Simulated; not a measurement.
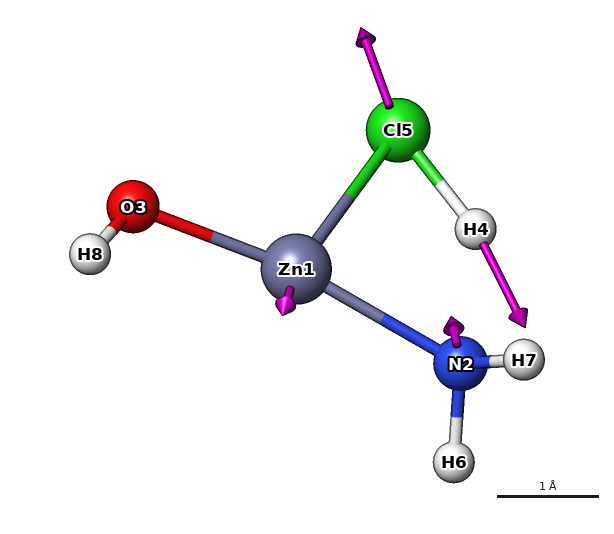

Arrows show the forces on the atoms, 0.8 Å of arrow for 1 eV/Å; forces under a tenth of the largest aren't drawn. Level of theory: PBE0-D4/def2-SVP.

**Along which bond is the force strongest?**

H4–Cl5, now 1.311 Å: the forces push its atoms apart, so a first step downhill lengthens it.

List the force components in the frame of the picture (x right, y up, z towards the viewer), in eV/Å.

```
atom     Fx     Fy     Fz
 Zn1  −0.10  −0.34   0.41
  N2  −0.07   0.37  −0.33
  O3   0.02   0.00  −0.01
  H4   0.53  −1.05   0.60
 Cl5  −0.36   1.00  −0.66
  H6   0.01   0.00  −0.02
  H7  −0.03   0.02   0.02
  H8   0.01   0.00  −0.01
```

Time and hardware: the PBE0-D4/def2-SVP run behind this (8 atoms in its input) needed 28 s of wall time on 8 threads of Arm Neoverse V1. The host was shared, and the program was a development build.
